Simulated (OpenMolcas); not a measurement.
# RuF6 (charge −3): excited-state calculation (part 3 of 3)

Continued. System: RuF6, charge −3, multiplicity 2. Method: CASPT2/ANO-RCC-VDZ, DKH2 (OpenMolcas 26.06). The run did not end well. The atoms were displaced at random from an optimised geometry. The settings of this run were made unusual or wrong on purpose.

Geometry of the input (Å):
```
Ru -0.0002  -0.1833  -0.0595
F  0.0603  0.1229  2.1110
F  0.1598  -0.0533  -1.9568
F  2.0051  -0.0524  -0.0606
F  -2.0749  0.1502  -0.0868
F  -0.1726  2.0633  0.1645
F  -0.0450  -2.0202  0.0516
```

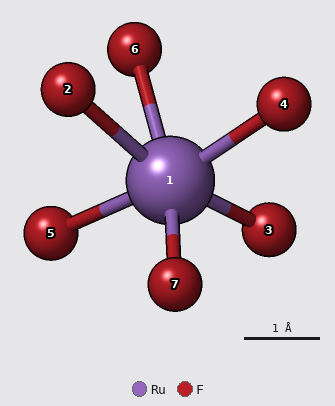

The structure (ball-and-stick view, seen at a tilt; atoms are numbered from 1 in the order of the input). Sticks mark near contacts.

## What the program printed, continued
```
      LoProp population analysis for root number:  3
      -----------------------------------------------

++    LoProp analysis:
      ----------------

++    Static properties:
      ------------------

      LoProp Charges per center

                   RU1      F2       F3       F4       F5       F6       F7
      Nuclear     44.0000   9.0000   9.0000   9.0000   9.0000   9.0000   9.0000
      Electronic -42.0989  -9.8483  -9.7723  -9.8026  -9.8278  -9.8708  -9.7794

      Total        1.9011  -0.8483  -0.7723  -0.8026  -0.8278  -0.8708  -0.7794
--

      Natural Bond Order analysis for root number:  3

++    Natural Bond Order analysis
      ---------------------------
      Based on LoProp computed density
      -------------------------------------------------------------------------------------
      Atom A       Atom B       Bond Order
      -------------------------------------------------------------------------------------
      NBO located      0.965 non-bonded electrons on atom RU1
      NBO located      0.969 non-bonded electrons on atom RU1
      NBO located      0.983 non-bonded electrons on atom RU1
      NBO located      0.981 non-bonded electrons on atom RU1
      NBO located      0.979 non-bonded electrons on atom RU1
      NBO located      1.005 non-bonded electrons on atom RU1
      NBO located      0.998 non-bonded electrons on atom RU1
      NBO located      1.000 non-bonded electrons on atom RU1
      NBO located      1.000 non-bonded electrons on atom RU1
      NBO located      1.000 non-bonded electrons on atom RU1
      NBO located      1.000 non-bonded electrons on atom RU1
      NBO located      1.000 non-bonded electrons on atom RU1
      NBO located      1.000 non-bonded electrons on atom RU1
      NBO located      1.000 non-bonded electrons on atom RU1
      NBO located      1.000 non-bonded electrons on atom RU1
      NBO located      1.000 non-bonded electrons on atom RU1
      NBO located      1.000 non-bonded electrons on atom RU1
      NBO located      1.000 non-bonded electrons on atom RU1
      NBO located      1.000 non-bonded electrons on atom RU1
      NBO located      1.000 non-bonded electrons on atom RU1
      NBO located      0.942 non-bonded electrons on atom F2
      NBO located      1.000 non-bonded electrons on atom F2
      NBO located      1.009 non-bonded electrons on atom F2
      NBO located      1.006 non-bonded electrons on atom F2
      NBO located      0.901 non-bonded electrons on atom F3
      NBO located      1.000 non-bonded electrons on atom F3
      NBO located      0.998 non-bonded electrons on atom F3
      NBO located      0.991 non-bonded electrons on atom F3
      NBO located      0.920 non-bonded electrons on atom F4
      NBO located      1.000 non-bonded electrons on atom F4
      NBO located      1.001 non-bonded electrons on atom F4
      NBO located      0.997 non-bonded electrons on atom F4
      NBO located      0.930 non-bonded electrons on atom F5
      NBO located      1.000 non-bonded electrons on atom F5
      NBO located      1.008 non-bonded electrons on atom F5
      NBO located      1.004 non-bonded electrons on atom F5
      NBO located      0.951 non-bonded electrons on atom F6
      NBO located      1.000 non-bonded electrons on atom F6
      NBO located      1.009 non-bonded electrons on atom F6
      NBO located      1.007 non-bonded electrons on atom F6
      NBO located      1.000 non-bonded electrons on atom F7
      NBO located      0.989 non-bonded electrons on atom F7
      NBO located      0.986 non-bonded electrons on atom F7
      The remaining    7.894 electrons are to be considered as diffuse
--

--

      Von Neumann Entropy (Root   4) =  1.67194

      Mulliken population analysis for root number:  4
      -----------------------------------------------

++    Molecular charges:
      ------------------

      Mulliken charges per centre
      ---------------------------

                RU1     F2      F3      F4      F5      F6      F7
      Total   42.0421  9.8502  9.7794  9.8118  9.8360  9.8831  9.7975

      N-E      1.9579 -0.8502 -0.7794 -0.8118 -0.8360 -0.8831 -0.7975

      Total electronic charge=  101.000000

      Total            charge=   -3.000000
--

      Expectation values of various properties for root number:  4
      -----------------------------------------------------------

++    Molecular properties:
      ---------------------

      Charge (e):
                      =   -3.0000
      Dipole Moment (debye):
      Origin of the operator (angstrom)=   -0.0060   -0.0680   -0.0085
                   X=  5.2301E-01               Y= -4.3547E+00               Z= -2.1886E+00           Total=  4.9017E+00
      Center of Charge (angstrom)
                     X=   -0.03696318               Y=    0.29465370               Z=    0.15094138
      Quadrupole Moment (debye*angstrom):
      Origin of the operator (angstrom)=   -0.0060   -0.0680   -0.0085
                  XX= -8.9666E+01              XY=  2.7937E+00              XZ=  4.6133E-01              YY= -9.0392E+01
                  YZ= -2.4543E+00              ZZ= -8.9026E+01
      In traceless form (debye*angstrom)
                  XX=  4.3500E-02              XY=  4.1906E+00              XZ=  6.9200E-01              YY= -1.0462E+00
                  YZ= -3.6814E+00              ZZ=  1.0027E+00
--

      Mulliken spin population analysis for root number:  4
      ---------------------------------------------------

++    Molecular charges:
      ------------------

      Mulliken spin population per centre
      ---------------------------

                RU1     F2      F3      F4      F5      F6      F7
      Total    1.0123 -0.0025  0.0022 -0.0017 -0.0025 -0.0074 -0.0004

      Total electronic spin=    1.000000
--

      LoProp population analysis for root number:  4
      -----------------------------------------------

++    LoProp analysis:
      ----------------

++    Static properties:
      ------------------

      LoProp Charges per center

                   RU1      F2       F3       F4       F5       F6       F7
      Nuclear     44.0000   9.0000   9.0000   9.0000   9.0000   9.0000   9.0000
      Electronic -42.0004  -9.8567  -9.7833  -9.8202  -9.8441  -9.8949  -9.8003

      Total        1.9996  -0.8567  -0.7833  -0.8202  -0.8441  -0.8949  -0.8003
--

      Natural Bond Order analysis for root number:  4

++    Natural Bond Order analysis
      ---------------------------
      Based on LoProp computed density
      -------------------------------------------------------------------------------------
      Atom A       Atom B       Bond Order
      -------------------------------------------------------------------------------------
      NBO located      0.968 non-bonded electrons on atom RU1
      NBO located      0.984 non-bonded electrons on atom RU1
      NBO located      0.982 non-bonded electrons on atom RU1
      NBO located      0.976 non-bonded electrons on atom RU1
      NBO located      0.978 non-bonded electrons on atom RU1
      NBO located      0.998 non-bonded electrons on atom RU1
      NBO located      1.000 non-bonded electrons on atom RU1
      NBO located      1.000 non-bonded electrons on atom RU1
      NBO located      1.000 non-bonded electrons on atom RU1
      NBO located      1.000 non-bonded electrons on atom RU1
      NBO located      1.000 non-bonded electrons on atom RU1
      NBO located      1.000 non-bonded electrons on atom RU1
      NBO located      1.000 non-bonded electrons on atom RU1
      NBO located      1.000 non-bonded electrons on atom RU1
      NBO located      1.000 non-bonded electrons on atom RU1
      NBO located      1.000 non-bonded electrons on atom RU1
      NBO located      1.000 non-bonded electrons on atom RU1
      NBO located      1.000 non-bonded electrons on atom RU1
      NBO located      1.000 non-bonded electrons on atom RU1
      NBO located      0.944 non-bonded electrons on atom F2
      NBO located      1.000 non-bonded electrons on atom F2
      NBO located      1.008 non-bonded electrons on atom F2
      NBO located      1.005 non-bonded electrons on atom F2
      NBO located      0.905 non-bonded electrons on atom F3
      NBO located      1.000 non-bonded electrons on atom F3
      NBO located      0.996 non-bonded electrons on atom F3
      NBO located      0.992 non-bonded electrons on atom F3
      NBO located      0.925 non-bonded electrons on atom F4
      NBO located      1.000 non-bonded electrons on atom F4
      NBO located      1.001 non-bonded electrons on atom F4
      NBO located      0.996 non-bonded electrons on atom F4
      NBO located      0.935 non-bonded electrons on atom F5
      NBO located      1.000 non-bonded electrons on atom F5
      NBO located      1.006 non-bonded electrons on atom F5
      NBO located      1.002 non-bonded electrons on atom F5
      NBO located      0.958 non-bonded electrons on atom F6
      NBO located      1.000 non-bonded electrons on atom F6
      NBO located      1.018 non-bonded electrons on atom F6
      NBO located      1.008 non-bonded electrons on atom F6
      NBO located      1.007 non-bonded electrons on atom F6
      NBO located      0.911 non-bonded electrons on atom F7
      NBO located      1.006 non-bonded electrons on atom F7
      NBO located      1.000 non-bonded electrons on atom F7
      NBO located      0.990 non-bonded electrons on atom F7
      NBO located      0.990 non-bonded electrons on atom F7
      The remaining    5.827 electrons are to be considered as diffuse
--

--

      Von Neumann Entropy (Root   5) =  1.74724

      Mulliken population analysis for root number:  5
      -----------------------------------------------

++    Molecular charges:
      ------------------

      Mulliken charges per centre
      ---------------------------

                RU1     F2      F3      F4      F5      F6      F7
      Total   42.0390  9.8546  9.7885  9.8321  9.8530  9.8635  9.7693

      N-E      1.9610 -0.8546 -0.7885 -0.8321 -0.8530 -0.8635 -0.7693

      Total electronic charge=  101.000000

      Total            charge=   -3.000000
--

      Expectation values of various properties for root number:  5
      -----------------------------------------------------------

++    Molecular properties:
      ---------------------

      Charge (e):
                      =   -3.0000
      Dipole Moment (debye):
      Origin of the operator (angstrom)=   -0.0060   -0.0680   -0.0085
                   X=  4.3569E-01               Y= -4.2415E+00               Z= -2.0663E+00           Total=  4.7382E+00
      Center of Charge (angstrom)
                     X=   -0.03090358               Y=    0.28680013               Z=    0.14245797
      Quadrupole Moment (debye*angstrom):
      Origin of the operator (angstrom)=   -0.0060   -0.0680   -0.0085
                  XX= -9.0291E+01              XY=  2.8070E+00              XZ=  3.5715E-01              YY= -8.9519E+01
                  YZ= -2.4972E+00              ZZ= -8.9342E+01
      In traceless form (debye*angstrom)
                  XX= -8.6085E-01              XY=  4.2105E+00              XZ=  5.3573E-01              YY=  2.9774E-01
                  YZ= -3.7459E+00              ZZ=  5.6310E-01
--

      Mulliken spin population analysis for root number:  5
      ---------------------------------------------------

++    Molecular charges:
      ------------------

      Mulliken spin population per centre
      ---------------------------

                RU1     F2      F3      F4      F5      F6      F7
      Total    1.0170 -0.0037 -0.0010 -0.0061 -0.0067 -0.0030  0.0035

      Total electronic spin=    1.000000
--

      LoProp population analysis for root number:  5
      -----------------------------------------------

++    LoProp analysis:
      ----------------

++    Static properties:
      ------------------

      LoProp Charges per center

                   RU1      F2       F3       F4       F5       F6       F7
      Nuclear     44.0000   9.0000   9.0000   9.0000   9.0000   9.0000   9.0000
      Electronic -41.9949  -9.8622  -9.7945  -9.8455  -9.8650  -9.8704  -9.7674

      Total        2.0051  -0.8622  -0.7945  -0.8455  -0.8650  -0.8704  -0.7674
--

      Natural Bond Order analysis for root number:  5

++    Natural Bond Order analysis
      ---------------------------
      Based on LoProp computed density
      -------------------------------------------------------------------------------------
      Atom A       Atom B       Bond Order
      -------------------------------------------------------------------------------------
      NBO located      0.969 non-bonded electrons on atom RU1
      NBO located      0.979 non-bonded electrons on atom RU1
      NBO located      0.986 non-bonded electrons on atom RU1
      NBO located      0.981 non-bonded electrons on atom RU1
      NBO located      0.983 non-bonded electrons on atom RU1
      NBO located      0.998 non-bonded electrons on atom RU1
      NBO located      1.000 non-bonded electrons on atom RU1
      NBO located      1.000 non-bonded electrons on atom RU1
      NBO located      1.000 non-bonded electrons on atom RU1
      NBO located      1.000 non-bonded electrons on atom RU1
      NBO located      1.000 non-bonded electrons on atom RU1
      NBO located      1.000 non-bonded electrons on atom RU1
      NBO located      1.000 non-bonded electrons on atom RU1
      NBO located      1.000 non-bonded electrons on atom RU1
      NBO located      1.000 non-bonded electrons on atom RU1
      NBO located      1.000 non-bonded electrons on atom RU1
      NBO located      1.000 non-bonded electrons on atom RU1
      NBO located      1.000 non-bonded electrons on atom RU1
      NBO located      1.000 non-bonded electrons on atom RU1
      NBO located      0.945 non-bonded electrons on atom F2
      NBO located      1.000 non-bonded electrons on atom F2
      NBO located      1.008 non-bonded electrons on atom F2
      NBO located      1.007 non-bonded electrons on atom F2
      NBO located      0.907 non-bonded electrons on atom F3
      NBO located      1.000 non-bonded electrons on atom F3
      NBO located      0.995 non-bonded electrons on atom F3
      NBO located      0.993 non-bonded electrons on atom F3
      NBO located      0.931 non-bonded electrons on atom F4
      NBO located      1.014 non-bonded electrons on atom F4
      NBO located      1.000 non-bonded electrons on atom F4
      NBO located      1.001 non-bonded electrons on atom F4
      NBO located      0.997 non-bonded electrons on atom F4
      NBO located      0.941 non-bonded electrons on atom F5
      NBO located      1.016 non-bonded electrons on atom F5
      NBO located      1.000 non-bonded electrons on atom F5
      NBO located      1.005 non-bonded electrons on atom F5
      NBO located      1.004 non-bonded electrons on atom F5
      NBO located      0.952 non-bonded electrons on atom F6
      NBO located      1.000 non-bonded electrons on atom F6
      NBO located      1.008 non-bonded electrons on atom F6
      NBO located      1.007 non-bonded electrons on atom F6
      NBO located      1.000 non-bonded electrons on atom F7
      NBO located      0.992 non-bonded electrons on atom F7
      NBO located      0.986 non-bonded electrons on atom F7
      The remaining    6.703 electrons are to be considered as diffuse
--

--

      Average orbitals are written to the RASORB file
      Natural orbitals for root   1 are written to the RASORB.1 file
      Natural orbitals for root   2 are written to the RASORB.2 file
      Natural orbitals for root   3 are written to the RASORB.3 file
      Natural orbitals for root   4 are written to the RASORB.4 file
      Natural orbitals for root   5 are written to the RASORB.5 file
      Spin density orbitals for root   1 are written to the SPDORB.1 file
      Spin density orbitals for root   2 are written to the SPDORB.2 file
      Spin density orbitals for root   3 are written to the SPDORB.3 file
      Spin density orbitals for root   4 are written to the SPDORB.4 file
      Spin density orbitals for root   5 are written to the SPDORB.5 file

--- Stop Module: rasscf /rc=_RC_NOT_CONVERGED_ ---
           step12.LoProp.molden step12.RasOrb step12.RasOrb.1 step12.RasOrb.2 step12.RasOrb.3 step12.RasOrb.4 step12.RasOrb.5 step12.rasscf.h5 step12.SpdOrb.1 step12.SpdOrb.2
           step12.SpdOrb.3 step12.SpdOrb.4 step12.SpdOrb.5 xmldump
--- Module rasscf spent 3 seconds ---

.#######################.
.# Convergence problem #.
.#######################.

    Timing: Wall=8.61 User=7.86 System=0.75
```

## What the run reported

- outcome: not converged
- basis functions: 90
- hardware: 1 thread of Arm Neoverse V2, 24 GiB of memory available, shared host
- wall time: 9 s
- peak memory: 0.29 GiB

## Diagnosis

Some settings of this run were drawn to be unusual or wrong (riter set to 2 (from default); sform set to xyz inline (from default)). The run did not converge. Its last values aren't those of a finished run.
